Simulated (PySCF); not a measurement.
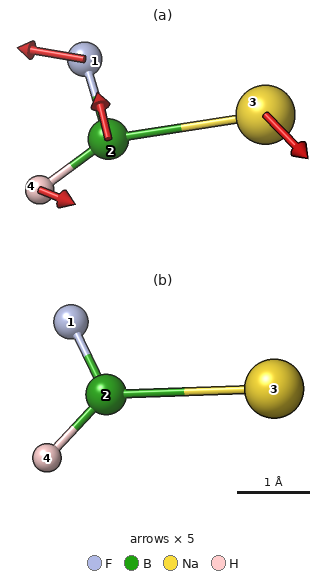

The structure of NaBHF before (top) and after (bottom) a relaxation, at one scale. The red arrows give the displacements, 5 times their true length.

A ball-and-stick model, seen at a tilt.

Level of theory: PySCF 2.14.0, RKS PBE0-D4/def2-TZVP, density fitting. 

Describe what moved and what it gained.

Answer. The energy falls by 2.97 kcal/mol in 7 geometry steps. The largest move after the best rigid fit is that of F1, 0.22 Å. By element the largest moves are F 0.22 Å, Na 0.21 Å, B 0.16 Å, H 0.13 Å. Some distances before and after: B2–Na3 2.341 → 2.525 Å, F1–B2 1.365 → 1.339 Å, B2–H4 1.203 → 1.225 Å. Among the angles between lasting bonds that change: Na3–B2–H4 148.3° → 128.6°, F1–B2–Na3 105.2° → 120.4°, F1–B2–H4 106.5° → 110.9°.

Cost: the PBE0-D4/def2-TZVP relaxation behind this (4 atoms in its input) took 24 s of wall time on 2 threads of AMD EPYC 7B13. The host was shared with other jobs.
